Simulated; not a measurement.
# Formation energy of Ca_B in BN

Ca on a B site (Ca_B) in BN (F4̄3m), in a supercell of 128 atoms. The energies are r²SCAN results of an electronic-structure code. Formation energies are given with chemical potentials of the pure elements. For B that is the B-rich limit. Other conditions shift all charge states alike, by an amount that depends on the compounds of Ca too. The solid line is the lowest formation energy, dotted lines continue each charge state, and the slope is the charge.

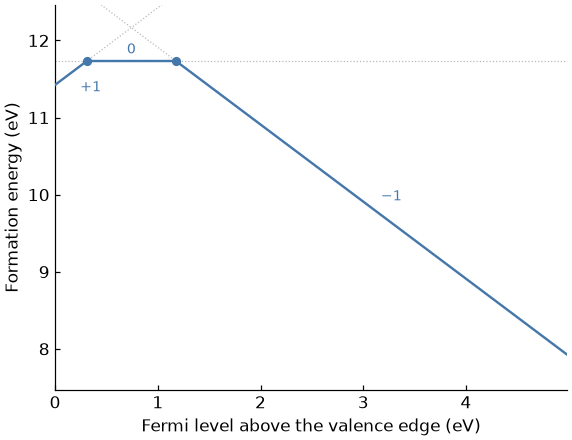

As the Fermi level rises through the gap, the lowest state goes +1 → 0 → −1. The transition levels are ε(+1/0) = 0.31 eV and ε(0/−1) = 1.18 eV, counted from the valence edge.

```
charge state  formation energy at the valence edge (eV)  at the conduction edge (eV)
          +1                                      11.42                        16.41
           0                                      11.73                        11.73
          −1                                      12.91                         7.92
```

Charge states from +1 to −1 were run. Charged states carry corrections for the periodic images and the potential's zero, of up to 0.52 eV. The gap is 4.99 eV in r²SCAN, as a rule still less than the measured one. Ca is taken from the pure element. If one of its compounds is more stable under these conditions, the defect costs more, by the same amount in every charge state.

Unless a measurement is named, the values are calculated.

Wall times in the study that this comes from, which may hold more runs than are used here, all on 8 threads of Arm Neoverse V2, shared host:

| run | level | formula | atoms | charge | k-mesh | cutoff | runs | wall time |
| --- | --- | --- | --- | --- | --- | --- | --- | --- |
| relaxation of atoms | r2SCAN | CaB63N64 | 128 | -1 | 1×1×1 | 500 eV | 1 | 89 s |
| relaxation of atoms | r2SCAN, spin-polarised | CaB63N64 | 128 | 0 | 1×1×1 | 500 eV | 1 | 4.6 min |
| relaxation of atoms | r2SCAN | CaB63N64 | 128 | +1 | 1×1×1 | 500 eV | 1 | 3.6 min |
| relaxation of atoms | r2SCAN, spin-polarised | CaB63N64 | 128 | +1 | 1×1×1 | 500 eV | 1 | 4.6 min |
| relaxation of atoms | r2SCAN | BN | 128 | 0 | 1×1×1 | 500 eV | 1 | 35 s |
| SCF and bands | r2SCAN | BN | 2 | 0 | 13×13×13 | 500 eV | 2 | 1.1 to 1.2 s each |
| SCF, from a saved state | r2SCAN | CaB63N64 | 128 | -1 | 2×2×2 | 500 eV | 1 | 59 s |
| SCF, from a saved state | r2SCAN, spin-polarised | CaB63N64 | 128 | 0 | 2×2×2 | 500 eV | 3 | 2.7 to 3.9 min each |
| SCF and fields at the nuclei, from a saved state | r2SCAN, spin-polarised | CaB63N64 | 128 | 0 | 2×2×2 | 500 eV | 1 | 3.8 min |
| SCF, from a saved state | r2SCAN | CaB63N64 | 128 | +1 | 2×2×2 | 500 eV | 1 | 88 s |
| SCF and fields at the nuclei, from a saved state | r2SCAN, spin-polarised | CaB63N64 | 128 | +1 | 2×2×2 | 500 eV | 1 | 3.4 min |
| SCF | r2SCAN | BN | 128 | 0 | 2×2×2 | 500 eV | 1 | 38 s |
| place-levels (post-processing) | r2SCAN | CaB63N64 | 128 | 0 | – | – | 1 | 0.82 s |

Each time is that of one step. Some steps read the files of earlier runs, which need not all be listed here.
